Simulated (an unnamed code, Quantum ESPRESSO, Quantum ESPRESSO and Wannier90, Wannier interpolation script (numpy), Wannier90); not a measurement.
# free-standing square Cr monolayer, spacing 3.072 A: anomalous Hall and Nernst conductivities from Wannier functions

Wanted: a Wannier model of free-standing square Cr monolayer, spacing 3.072 A with spin–orbit coupling, checked against the run, and its Hall response.

Calculated with Quantum ESPRESSO and Wannier90; PBE, plane waves, spinors with spin–orbit coupling; Wannier interpolation.

## Step 1: The structure

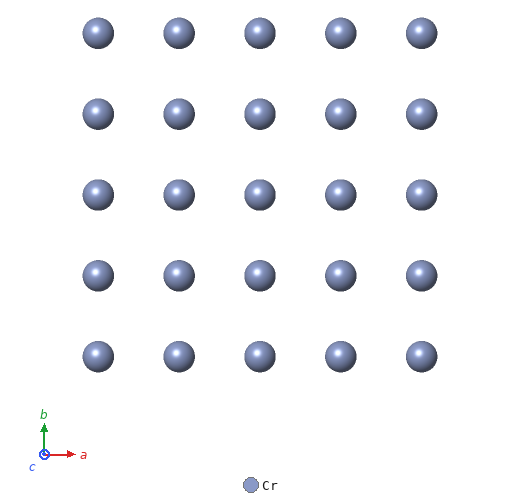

The starting structure, seen from above (chromium light blue). 4×4×1 cells are drawn. Some periodic images of atoms are drawn too.

The cell holds 1 atom: 1 Cr. Cell: a = 3.072 Å, b = 3.072 Å, c = 14.000 Å, α = 90.0°, β = 90.0°, γ = 90.0°. model lattice. Vacuum lies along c.

 

## Step 2: Self-consistent run

Anomalous and spin Hall currents need spin–orbit coupling here, so the states are spinors from the start. The run fixes the density and the energy scale for the windows of the Wannier step. With the coupling on, the direction of the moments lowers the symmetry and decides which components may be finite.

Starting order: parallel moments, majority spin along (0.00, 0.00, 1.00).

Contents of scf.in:

```
&control
  calculation = 'scf', prefix = 'w', outdir = './tmp', pseudo_dir = './pseudo'
/
&system
  ibrav = 0, nat = 1, ntyp = 1
  ecutwfc = 80
  occupations = 'smearing', smearing = 'mv', degauss = 0.009996
  nbnd = 29
  noncolin = .true., lspinorb = .true.
  starting_magnetization(1) = 0.268, angle1(1) = 0.0000, angle2(1) = 0.0000
/
&electrons
  conv_thr = 1e-09, mixing_beta = 0.4, mixing_mode = 'local-TF', electron_maxstep = 100
/
CELL_PARAMETERS angstrom
 3.07200000 0.00000000 0.00000000
 0.00000000 3.07200000 0.00000000
 0.00000000 0.00000000 14.00000000
ATOMIC_SPECIES
 Cr 1.0 Cr.upf
ATOMIC_POSITIONS crystal
 Cr 0.00000000 0.00000000 0.50000000
K_POINTS automatic
 7 7 1 0 0 0
```

Run with:

```console
OMP_NUM_THREADS=1 mpirun -n 2 pw.x -nk 2 -in scf.in > scf.out
```

The log of the run:

```text
[excerpt: banner, timings and solver notes left out]
Program PWSCF v.7.5 starts
     bravais-lattice index     =            0
     lattice parameter (alat)  =       5.8052  a.u.
     unit-cell volume          =     891.5938 (a.u.)^3
     number of atoms/cell      =            1
     number of atomic types    =            1
     number of electrons       =        14.00
     number of Kohn-Sham states=           29
     kinetic-energy cutoff     =      80.0000  Ry
     charge density cutoff     =     320.0000  Ry
     scf convergence threshold =      1.0E-09
     mixing beta               =       0.4000
     number of iterations used =            8  local-TF  mixing
     Exchange-correlation= PBE
                           (   1   4   3   4   0   0   0)
     Noncollinear calculation with spin-orbit
     celldm(1)=   5.805239  celldm(2)=   0.000000  celldm(3)=   0.000000
     celldm(4)=   0.000000  celldm(5)=   0.000000  celldm(6)=   0.000000
     crystal axes: (cart. coord. in units of alat)
               a(1) = (   1.000000   0.000000   0.000000 )
               a(2) = (   0.000000   1.000000   0.000000 )
               a(3) = (   0.000000   0.000000   4.557292 )
     reciprocal axes: (cart. coord. in units 2 pi/alat)
               b(1) = (  1.000000  0.000000  0.000000 )
               b(2) = (  0.000000  1.000000  0.000000 )
               b(3) = (  0.000000  0.000000  0.219429 )
     PseudoPot. # 1 for Cr read from file:
     ./pseudo/Cr.upf
     Pseudo is Norm-conserving + core correction, Zval = 14.0
     Generated using ONCVPSP code by D. R. Hamann
     atomic species   valence    mass     pseudopotential
     Cr               14.00     1.00000     Cr( 1.00)
     16 Sym. Ops., with inversion, found
   Cartesian axes
     site n.     atom                  positions (alat units)
         1        Cr     tau(   1) = (   0.0000000   0.0000000   2.2786458  )
     number of k points=    10  Marzari-Vanderbilt smearing, width (Ry)=  0.0100
                       cart. coord. in units 2pi/alat
        k(    1) = (   0.0000000   0.0000000   0.0000000), wk =   0.0204082
        k(    2) = (   0.0000000   0.1428571   0.0000000), wk =   0.0816327
        k(    3) = (   0.0000000   0.2857143   0.0000000), wk =   0.0816327
        k(    4) = (   0.0000000   0.4285714   0.0000000), wk =   0.0816327
        k(    5) = (   0.1428571   0.1428571   0.0000000), wk =   0.0816327
        k(    6) = (   0.1428571   0.2857143   0.0000000), wk =   0.1632653
        k(    7) = (   0.1428571   0.4285714   0.0000000), wk =   0.1632653
        k(    8) = (   0.2857143   0.2857143   0.0000000), wk =   0.0816327
[... cut ...]
          k = 0.1429 0.4286 0.0000 ( 10765 PWs)   bands (ev):
   -73.7320 -69.3965 -45.6391 -45.1929 -44.9142 -41.1884 -40.5860 -40.5636
    -3.4167  -3.0288  -2.8006  -2.3040  -2.1114  -1.3592  -1.0103   0.2004
     0.4939   1.2565   1.5148   1.9406   1.9888   2.3339   3.9982   4.1175
     4.8719   5.1956   5.2110   6.1870   6.4534
          k = 0.2857 0.2857 0.0000 ( 10796 PWs)   bands (ev):
   -73.7316 -69.3960 -45.6404 -45.1924 -44.9179 -41.1893 -40.5854 -40.5684
    -3.5463  -2.7447  -2.5188  -2.4766  -2.3272  -2.0786  -1.5344   0.7178
     1.0264   1.2889   1.5338   1.7117   1.9670   3.7463   4.2287   4.4045
     4.5822   5.4965   5.7812   6.0704   6.0837
          k = 0.2857 0.4286 0.0000 ( 10754 PWs)   bands (ev):
   -73.7296 -69.3938 -45.6509 -45.1905 -44.9288 -41.2016 -40.5830 -40.5809
    -3.4016  -2.8898  -2.4960  -2.3638  -2.1695  -0.6161  -0.5658   0.7920
     0.8706   1.4457   1.7307   1.8993   2.2634   3.4466   4.4528   5.0628
     5.8119   6.0759   6.1582   6.9726   7.1676
          k = 0.4286 0.4286 0.0000 ( 10778 PWs)   bands (ev):
   -73.7277 -69.3916 -45.6608 -45.1885 -44.9400 -41.2130 -40.5939 -40.5806
    -3.6678  -2.7913  -2.7398  -2.1229  -1.4841  -0.5981   0.6962   1.0328
     1.1420   1.8945   2.2157   2.3138   2.7769   4.3350   4.9791   5.0153
     6.5377   6.6405   7.1244   7.3549   7.5695
     the Fermi energy is    -1.5233 ev
!    total energy              =    -177.78952730 Ry
     estimated scf accuracy    <          6.8E-10 Ry
     smearing contrib. (-TS)   =      -0.00022593 Ry
     internal energy E=F+TS    =    -177.78930138 Ry
     The total energy is F=E-TS. E is the sum of the following terms:
     one-electron contribution =    -357.73968079 Ry
     hartree contribution      =     177.03036449 Ry
     xc contribution           =     -26.52502288 Ry
     ewald contribution        =      29.44503781 Ry
     total magnetization       =    -0.00     0.00     5.07 Bohr mag/cell
     absolute magnetization    =     5.07 Bohr mag/cell
     convergence has been achieved in  14 iterations
     XML data file, charge density, pseudopotentials, collected wavefunctions
     Called by init_run:
     Called by electrons:
     Called by c_bands:
     Called by *egterg:
     Called by h_psi:
                                        0.00s GPU  (     354 calls)
     General routines
     Parallel routines
=------------------------------------------------------------------------------=
   JOB DONE.
=------------------------------------------------------------------------------=
=------------------------------------------------------------------------------=
   JOB DONE.
=------------------------------------------------------------------------------=
```

Wall time 2.2 min (2 MPI ranks of Arm Neoverse N1, shared host).

Numbers from this step:

| Item | Value |
| --- | --- |
| Fermi energy | -1.523 eV |
| magnetization | 0, 0, 5.07 μB |
| absolute magnetization | 5.07 μB |

Spin moment in the sphere by atom:

```csv
atom,x (μB),y (μB),z (μB),size
Cr1,0.00,0.00,4.41,4.41
```

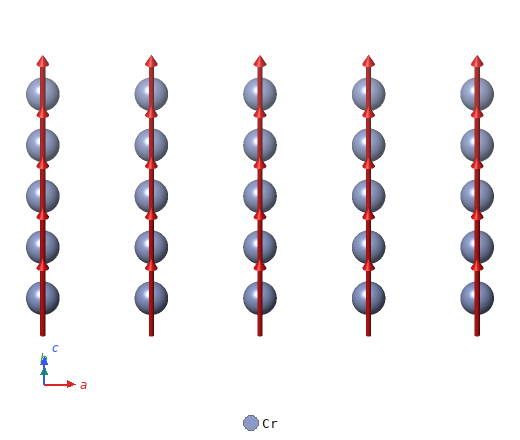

Spin moment in the sphere as arrows, the longest 4.41 μB. 4×4×1 cells are drawn. Some periodic images of atoms are drawn too.

The run ends ferromagnetic, in the typed pattern.

## Step 3: Reference path

A path that lies mostly off the mesh serves as the test of the interpolation.

Contents of bands.in:

```
&control
  calculation = 'bands', prefix = 'w', outdir = './tmp', pseudo_dir = './pseudo', verbosity = 'low'
/
&system
  ibrav = 0, nat = 1, ntyp = 1
  ecutwfc = 80
  occupations = 'smearing', smearing = 'mv', degauss = 0.009996
  nbnd = 29
  noncolin = .true., lspinorb = .true.
  starting_magnetization(1) = 0.268, angle1(1) = 0.0000, angle2(1) = 0.0000
/
&electrons
  conv_thr = 1e-09, mixing_beta = 0.4, mixing_mode = 'local-TF', electron_maxstep = 100, diago_full_acc = .true.
/
CELL_PARAMETERS angstrom
 3.07200000 0.00000000 0.00000000
 0.00000000 3.07200000 0.00000000
 0.00000000 0.00000000 14.00000000
ATOMIC_SPECIES
 Cr 1.0 Cr.upf
ATOMIC_POSITIONS crystal
 Cr 0.00000000 0.00000000 0.50000000
K_POINTS crystal_b
4
 0.00000000 0.00000000 0.00000000 10
 0.00000000 0.50000000 0.00000000 10
 0.50000000 0.50000000 0.00000000 10
 0.00000000 0.00000000 0.00000000 10
```

Run with:

```console
OMP_NUM_THREADS=1 mpirun -n 2 pw.x -nk 2 -in bands.in > bands.out
```

The log of the run:

```text
[excerpt: banner, timings and solver notes left out]
[banner, memory and clock lines left out]
     bravais-lattice index     =            0
     lattice parameter (alat)  =       5.8052  a.u.
     unit-cell volume          =     891.5938 (a.u.)^3
     number of atoms/cell      =            1
     number of atomic types    =            1
     number of electrons       =        14.00
     number of Kohn-Sham states=           29
     kinetic-energy cutoff     =      80.0000  Ry
     charge density cutoff     =     320.0000  Ry
     Exchange-correlation= PBE
[...]
0.0057   0.0612   0.6793   1.8002   2.2319   2.2461   2.2770   2.5143
     2.8977   3.3413   3.4477   4.0688   6.4583
          k = 0.0000 0.0000 0.0000 ( 10783 PWs)   bands (ev):
   -73.7382 -69.4034 -45.6021 -45.1992 -44.8767 -41.1449 -40.5937 -40.5205
    -5.8283  -4.1202  -3.5164  -2.7656  -2.0054  -1.9689  -1.7501  -1.2590
    -0.0340   0.0321   0.6347   1.7246   2.1760   2.2523   2.2864   2.5601
     2.8125   3.2301   3.3743   4.0047   6.3737
     XML data file, pseudopotentials, collected wavefunctions
                                        0.00s GPU  (     727 calls)
                                        0.00s GPU  (     727 calls)
```

Run time: 3.5 min. Hardware: 2 MPI ranks; 6.9 min of CPU time.

## Step 4: States on the Wannier mesh

This interface needs every point of a uniform mesh, without symmetry, and many empty states for the outer window.

Contents of nscf.in:

```
&control
  calculation = 'nscf', prefix = 'w', outdir = './tmp', pseudo_dir = './pseudo', verbosity = 'low'
/
&system
  ibrav = 0, nat = 1, ntyp = 1
  ecutwfc = 80
  occupations = 'smearing', smearing = 'mv', degauss = 0.009996
  nbnd = 89
  noncolin = .true., lspinorb = .true.
  starting_magnetization(1) = 0.268, angle1(1) = 0.0000, angle2(1) = 0.0000
  nosym = .true., noinv = .true.
/
&electrons
  conv_thr = 1e-09, mixing_beta = 0.4, mixing_mode = 'local-TF', electron_maxstep = 100, diago_full_acc = .true.
/
CELL_PARAMETERS angstrom
 3.07200000 0.00000000 0.00000000
 0.00000000 3.07200000 0.00000000
 0.00000000 0.00000000 14.00000000
ATOMIC_SPECIES
 Cr 1.0 Cr.upf
ATOMIC_POSITIONS crystal
 Cr 0.00000000 0.00000000 0.50000000
K_POINTS crystal
25
 0.0000000000 0.0000000000 0.0000000000 0.04000000
 0.0000000000 0.2000000000 0.0000000000 0.04000000
 0.0000000000 0.4000000000 0.0000000000 0.04000000
 ... (the rest of the uniform mesh)
```

Run with:

```console
OMP_NUM_THREADS=1 mpirun -n 2 pw.x -nk 2 -in nscf.in > nscf.out
```

The log of the run:

```text
[excerpt: banner, timings and solver notes left out]
[banner, memory and clock lines left out]
     bravais-lattice index     =            0
     lattice parameter (alat)  =       5.8052  a.u.
     unit-cell volume          =     891.5938 (a.u.)^3
     number of atoms/cell      =            1
     number of atomic types    =            1
     number of electrons       =        14.00
     number of Kohn-Sham states=           89
     kinetic-energy cutoff     =      80.0000  Ry
     charge density cutoff     =     320.0000  Ry
[...]
15.8235  17.2056  17.3293  17.4003  17.4682  17.6491  17.7848  17.8570
    17.8867  18.2953  18.4348  19.0951  19.7263  19.7281  20.1825  20.1909
    20.4824  20.5877  20.9348  21.7110  21.9362  22.0401  22.1940  22.4638
    22.5608  22.6973  22.7611  22.8106  22.8860  23.0065  23.1982  23.3217
    23.4797
     the Fermi energy is    -1.5499 ev
     (compare with:    -1.5233 eV, computed in scf)
     XML data file, pseudopotentials, collected wavefunctions
                                        0.00s GPU  (     653 calls)
                                        0.00s GPU  (     653 calls)
```

Elapsed: 11 min, on 2 MPI ranks.

## Step 5: Overlaps, projections and spin matrices

Overlaps between neighbouring points give spreads and the position operator; the spin matrices serve the spin current.

Contents of pw2wan.in:

```
&inputpp
  outdir = './tmp', prefix = 'w', seedname = 'w'
  write_mmn = .true., write_amn = .true., write_spn = .true., spn_formatted = .true.
/
```

Run with:

```console
OMP_NUM_THREADS=1 mpirun -n 2 pw2wannier90.x -in pw2wan.in > pw2wannier90.out
```

The log of the run:

```text
[excerpt: banner, timings and solver notes left out]
[banner, memory and clock lines left out]
     Reading nscf_save data
     ./tmp/w.save/
     IMPORTANT: XC functional enforced from input :
     Exchange-correlation= PBE
                           (   1   4   3   4   0   0   0)
     Any further DFT definition will be discarded
     Please, verify this is what you really want
     Reading collected, re-writing distributed wavefunctions
      Spin CASE ( non-collinear )
  Wannier mode is: standalone
  -----------------
  *** Reading nnkp
  -----------------
[...]
0.000000    0.000000    2.278646  1  1  1    1.000000
[... cut ...]
  *** Compute  A projections
  Number of local k points =       25
  AMN calculated
  ---------------
  *** Compute  M
  ---------------
  Number of local k points =       25
  MMN calculated
  ------------------
  *** Compute  Spin
  ------------------
  Number of local k points =       25
  SPIN calculated
  *** Orbital terms are not computed
  *** SHC terms are not computed
  ----------------
  *** Write bands
  ----------------
  *** Plot info is not printed
  *** Parity info is not printed
  ------------
  *** Stop pp
  ------------
     Internal routines:
     Internal routines:
```

Run time: 95 s. Hardware: 2 MPI ranks.

## Step 6: Wannier90

The subspace is chosen for smoothness across the zone with the frozen states kept; with no localisation steps the functions are the projections of the trial orbitals on that subspace.

Contents of w.win:

```
num_wann = 18
num_bands = 81
exclude_bands = 1-8
dis_win_max = 22.67
dis_froz_max = 1.48
dis_num_iter = 100
dis_conv_tol = 1e-7
dis_mix_ratio = 0.8
num_iter = 0
conv_tol = 1e-6
conv_window = 4
num_print_cycles = 50
guiding_centres = true
spinors = true
spn_formatted = true
write_u_matrices = true
begin projections
f=0.000000,0.000000,0.500000:s;p;d
end projections
begin unit_cell_cart
ang
 3.07200000 0.00000000 0.00000000
 0.00000000 3.07200000 0.00000000
 0.00000000 0.00000000 14.00000000
end unit_cell_cart
begin atoms_frac
Cr 0.00000000 0.00000000 0.50000000
end atoms_frac
mp_grid = 5 5 1
begin kpoints
 0.0000000000 0.0000000000 0.0000000000
 0.0000000000 0.2000000000 0.0000000000
 0.0000000000 0.4000000000 0.0000000000
 ... (the rest of the uniform mesh)
end kpoints
```

Run with:

```console
OMP_NUM_THREADS=1 mpirun -n 2 wannier90.x w > wannier90.out
```

The log of the run:

```text
[excerpt: banners, tables of k-points and intermediate centres left out]
                                    SYSTEM
                                    ------
                              Lattice Vectors (Ang)
                    a_1     3.072000   0.000000   0.000000
                    a_2     0.000000   3.072000   0.000000
                    a_3     0.000000   0.000000  14.000000
                   Unit Cell Volume:     132.12058  (Ang^3)
                        Reciprocal-Space Vectors (Ang^-1)
                    b_1     2.045308   0.000000   0.000000
                    b_2     0.000000   2.045308   0.000000
                    b_3     0.000000   0.000000   0.448799
 *----------------------------------------------------------------------------*
 |   Site       Fractional Coordinate          Cartesian Coordinate (Ang)     |
 +----------------------------------------------------------------------------+
 | cr   1   0.00000   0.00000   0.50000   |    0.00000   0.00000   7.00000    |
 *----------------------------------------------------------------------------*
                                ------------
                                K-POINT GRID
                                ------------
             Grid size =  5 x  5 x  1      Total points =   25
 *---------------------------------- MAIN ------------------------------------*
 |  Number of Wannier Functions               :                18             |
 |  Number of Objective Wannier Functions     :                18             |
 |  Number of input Bloch states              :                81             |
 |  Output verbosity (1=low, 5=high)          :                 1             |
[... cut ...]
 |  Iter     Omega_I(i-1)      Omega_I(i)      Delta (frac.)    Time   |<-- DIS
 +---------------------------------------------------------------------+<-- DIS
[... further iterations ...]
             <<<      Delta < 1.000E-07  over  3 iterations     >>>
             <<< Disentanglement convergence criteria satisfied >>>
        Final Omega_I    18.91465540 (Ang^2)
 +----------------------------------------------------------------------------+
 Writing checkpoint file w.chk... done
 *------------------------------- WANNIERISE ---------------------------------*
[... further iterations ...]
 | Iter  Delta Spread     RMS Gradient      Spread (Ang^2)  |<-- CONV
 +--------------------------------------------------------------------+<-- CONV
 Initial State
      0     0.314E+02     0.0000000000       31.4150900864  <-- CONV
 Final State
  WF centre and spread    1  (  0.000000, -0.000000,  7.000000 )     2.34398579
  WF centre and spread    2  (  0.000000, -0.000000,  7.000000 )     2.47269276
  WF centre and spread    3  ( -0.000000, -0.000000,  7.000000 )     3.55423957
  WF centre and spread    4  (  0.000000,  0.000000,  7.000000 )     3.24279728
  WF centre and spread    5  (  0.000000,  0.000000,  7.000000 )     2.57107685
  WF centre and spread    6  ( -0.000000, -0.000000,  7.000000 )     2.74049526
  WF centre and spread    7  (  0.000000, -0.000000,  7.000000 )     2.57107685
  WF centre and spread    8  (  0.000000,  0.000000,  7.000000 )     2.74049526
  WF centre and spread    9  ( -0.000000, -0.000000,  7.000000 )     0.74781074
  WF centre and spread   10  (  0.000000, -0.000000,  7.000000 )     1.38412322
  WF centre and spread   11  (  0.000000, -0.000000,  7.000000 )     0.75433460
  WF centre and spread   12  (  0.000000,  0.000000,  7.000000 )     1.20197273
  WF centre and spread   13  ( -0.000000, -0.000000,  7.000000 )     0.75433460
  WF centre and spread   14  (  0.000000,  0.000000,  7.000000 )     1.20197273
  WF centre and spread   15  (  0.000000, -0.000000,  7.000000 )     0.66513646
  WF centre and spread   16  (  0.000000,  0.000000,  7.000000 )     0.72193375
  WF centre and spread   17  (  0.000000, -0.000000,  7.000000 )     0.72310891
  WF centre and spread   18  (  0.000000, -0.000000,  7.000000 )     1.02350275
  Sum of centres and spreads (  0.000000, -0.000000,126.000000 )    31.41509009
         Spreads (Ang^2)       Omega I      =    18.914655396
        ================       Omega D      =     0.000013771
                               Omega OD     =    12.500420919
    Final Spread (Ang^2)       Omega Total  =    31.415090086
 Writing checkpoint file w.chk... done
 *---------------------------------------------------------------------------*
 |                               PLOTTING                                    |
 *---------------------------------------------------------------------------*
 All done: wannier90 exiting
```

Hardware: 2 MPI ranks.

Read from the output:

```
gauge-invariant spread : 18.91 Å²
diagonal spread        : 1.38e-5 Å²
off-diagonal spread    : 12.50 Å²
total spread           : 31.42 Å²
```

[end of part 1 of 3]

[Logs and program files are shortened in this print: banners, set-up blocks, solver, clock and traceback lines can be left out without a mark of their own.]

[Logs are printed without paths, hosts, clocks, repeated set-up lines and the standing remarks that a program may print on its own settings, such as how far it seeks lower states.]

[Hosts, paths, dates, database ids (printed as entryN), source tags and the programs' standing remarks are cut or masked in the printed files.]

[Where a cell is said to come from a database of computed structures, the database is the Materials Project.]

[Lattice constants of own cells that a recipe calls measured were typed without a cited source.]
